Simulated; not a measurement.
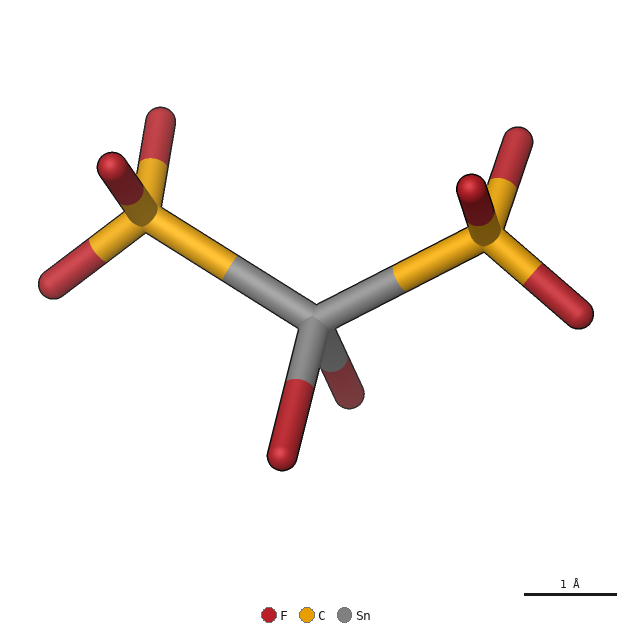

Starting geometry of the run.

Input file:

```yaml
crystal:
  periodic: [false, false, false]
  atoms:
    - {symbol: F, position_ang: [-2.206261, 0.121260, 1.278511]}
    - {symbol: C, position_ang: [-1.147062, 0.933676, 1.272805]}
    - {symbol: F, position_ang: [-1.585014, 2.188302, 1.255045]}
    - {symbol: F, position_ang: [-0.474696, 0.741581, 2.409670]}
    - {symbol: Sn, position_ang: [0.141521, 0.513428, -0.470088]}
    - {symbol: F, position_ang: [-0.851958, 0.942734, -2.030972]}
    - {symbol: F, position_ang: [1.573143, 1.761225, -0.435943]}
    - {symbol: C, position_ang: [1.015874, -1.491531, -0.770701]}
    - {symbol: F, position_ang: [0.054080, -2.411457, -0.872457]}
    - {symbol: F, position_ang: [1.794553, -1.822361, 0.261716]}
    - {symbol: F, position_ang: [1.751120, -1.533957, -1.876985]}
basis:
  gaussian: {orbitals: def2-SVP}
hamiltonian: {xc: {name: revPBE}, dispersion: d3bjatm}
md: {timestep: 1 fs, n_steps: 50, ensemble: nve, temperature: 300, initial_velocities: maxwell_boltzmann, seed: 624}
```

Command:

```sh
dft run in.yaml --threads 4 --pin off --events-out ev --progress --plain --max-ram 66560MiB --backend cpu
```

Result (its end):

```
mean field -29615.82679252 eV, -1088.3615602968 hartree, gradient 1.5e-5 eV, S^2 0.000000; 0 other end points of the search recorded, 0 dependent functions left out
the calculation of the forces begins
reference -29615.82683772 eV, -1088.3615619578 hartree; 53, 53 occupied and 113, 113 virtual orbitals, 1791 factors
1791 factors; their error is unknown
mean field -29615.82679252 eV, -1088.3615602968 hartree, gradient 1.5e-5 eV, S^2 0.000000; 1 other end points of the search recorded, 0 dependent functions left out
the calculation of the forces begins
reference -29615.82683772 eV, -1088.3615619578 hartree; 53, 53 occupied and 113, 113 virtual orbitals, 1791 factors
md step    50: t =    50.00 fs  T =   184.1 K  F+E_penalty+E_count = -29616.36206278 eV  E_kin = 0.214197 eV  conserved = -29616.14786576 eV  (31 SCF iters)
Total energy: -29616.36210798 eV, -1088.3812327771 hartree
Atom 0 at    -2.238828     0.172967     1.305463 Å, force    -0.225577    -0.800474    -0.264349 eV/Å
Atom 1 at    -1.122079     0.907279     1.207570 Å, force    -0.873274     1.254885     2.000501 eV/Å
Atom 2 at    -1.546951     2.205494     1.296487 Å, force     0.391923    -0.075859    -0.852232 eV/Å
Atom 3 at    -0.393575     0.728432     2.351044 Å, force     0.275955    -0.540758    -0.317282 eV/Å
Atom 4 at     0.117563     0.483886    -0.529443 Å, force     0.339702     0.003097     0.662700 eV/Å
Atom 5 at    -0.857900     1.172644    -2.021651 Å, force    -0.488277     0.221113    -1.010147 eV/Å
Atom 6 at     1.475043     1.823400    -0.188599 Å, force     0.490073     0.218554    -0.103766 eV/Å
Atom 7 at     1.051273    -1.496175    -0.792353 Å, force    -0.101437    -1.675903     1.502646 eV/Å
Atom 8 at     0.102391    -2.484716    -0.727793 Å, force    -0.266505     0.507616    -0.369072 eV/Å
Atom 9 at     1.864910    -1.758461     0.279846 Å, force    -0.009585     0.677909    -0.072241 eV/Å
Atom 10 at     1.761406    -1.668215    -1.880404 Å, force     0.467001     0.209820    -1.176759 eV/Å
Dipole moment:    -0.011419    -0.453305    -0.063584 e Å
```

Self-consistency was reached.

Time and hardware: the run behind this (11 atoms in its input) needed 1.9 min (wall time) on 4 threads of AMD EPYC 7R13. The host was shared with other jobs. The program was a development build.
